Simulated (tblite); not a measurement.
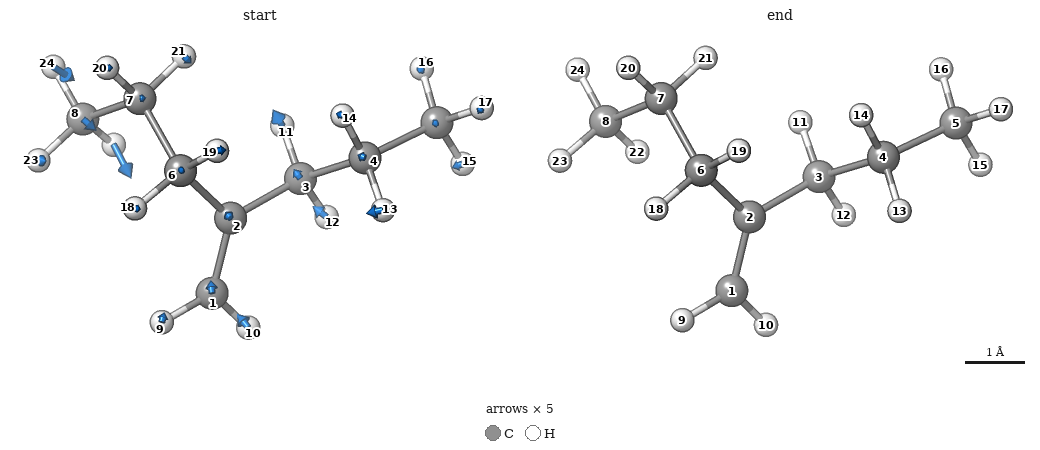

The structure of C8H16 before (left) and after (right) a relaxation, at one scale. The blue arrows give the displacements, magnified 5 times.

Style: ball-and-stick. Shown face on.

Theory: tblite, GFN2-xTB geometry optimisation, gas phase. 

What changed between the two?

Answer. H22 moves most after the best rigid fit: 0.15 Å. By element the largest moves are H 0.15 Å, C 0.06 Å. Among the contacts that change: C1–C2 1.351 → 1.324 Å, C3–C4 1.548 → 1.532 Å, C1–H10 1.091 → 1.077 Å, C4–H13 1.083 → 1.093 Å. The energy falls by 7.06 kJ/mol in 50 geometry steps.

Cost: the GFN2-xTB geometry optimisation behind this (24 atoms in its input) took 0.57 s of wall time on one thread of Arm Neoverse N1, with a peak memory of 0.18 GiB. The host was shared, so the time is rough.
